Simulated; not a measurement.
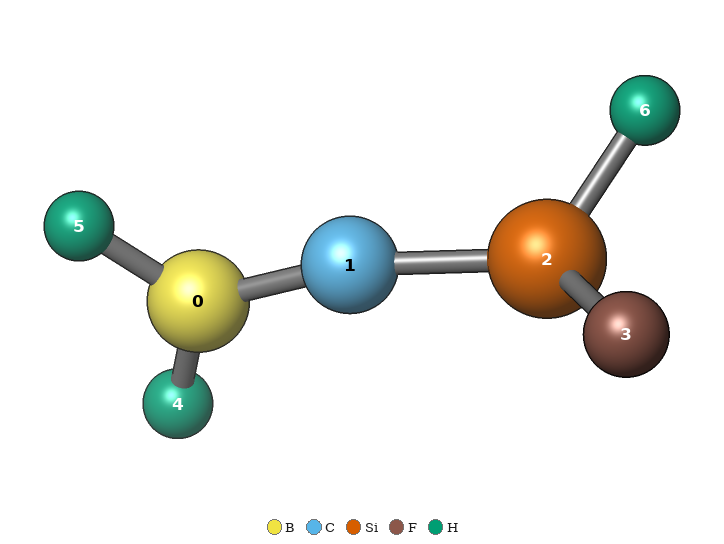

Starting geometry of the run. Atoms are numbered from 0, in the order of the input.

The calculation was set up as follows.

```yaml
crystal:
  periodic: [false, false, false]
  atoms:
    - {symbol: B, position_ang: [-0.921346, 1.342647, -0.095032]}
    - {symbol: C, position_ang: [-0.069002, 0.186588, 0.087329]}
    - {symbol: Si, position_ang: [0.826576, -1.241815, -0.169877]}
    - {symbol: F, position_ang: [0.427462, -2.746448, 0.545239]}
    - {symbol: H, position_ang: [-1.579275, 1.564784, -1.112770]}
    - {symbol: H, position_ang: [-1.014498, 2.190543, 0.801429]}
    - {symbol: H, position_ang: [2.330084, -1.296299, -0.056318]}
basis:
  gaussian: {orbitals: def2-TZVPD}
total_charge: -1
hamiltonian: {xc: pbe0, dispersion: d4}
relax: {f_tol: 0.005, max_steps: 200}
```

It was started with:

```sh
dft run in.yaml --threads 2 --pin off --events-out ev --progress --plain --max-ram 4352MiB
```

What the program printed (its end):

```
mean field -12350.78005575 eV, -453.8827953892 hartree, gradient 1.0e-5 eV, S^2 0.000000; 1 other end points of the search recorded, 0 dependent functions left out
the calculation of the forces begins
reference -12350.78009895 eV, -453.8827969769 hartree; 19, 19 occupied and 165, 165 virtual orbitals, 985 factors
Total energy: -12350.90436427 eV, -453.8873636431 hartree
Atom 0 at    -0.918252     1.332829    -0.096844 Å, force    -0.002665     0.002543    -0.000822 eV/Å
Atom 1 at    -0.073165     0.178192     0.056772 Å, force     0.003001    -0.004470     0.000604 eV/Å
Atom 2 at     0.834101    -1.213196    -0.055568 Å, force     0.001218    -0.003515     0.000371 eV/Å
Atom 3 at     0.424550    -2.687654     0.532612 Å, force     0.000075     0.002367    -0.000508 eV/Å
Atom 4 at    -1.537666     1.574622    -1.116057 Å, force    -0.000693     0.001380    -0.000066 eV/Å
Atom 5 at    -1.044606     2.142949     0.805974 Å, force    -0.000864     0.001611     0.000414 eV/Å
Atom 6 at     2.315040    -1.327743    -0.126887 Å, force    -0.000071     0.000084     0.000006 eV/Å
Dipole moment:     0.470819    -0.833056     0.061346 e Å
```

Timing: the PBE0-D4/def2-TZVPD run behind this (7 atoms in its input) took 39 s (wall time) on 2 threads of AMD EPYC 9R14. The host was shared, so the time is rough. The program was a development build.
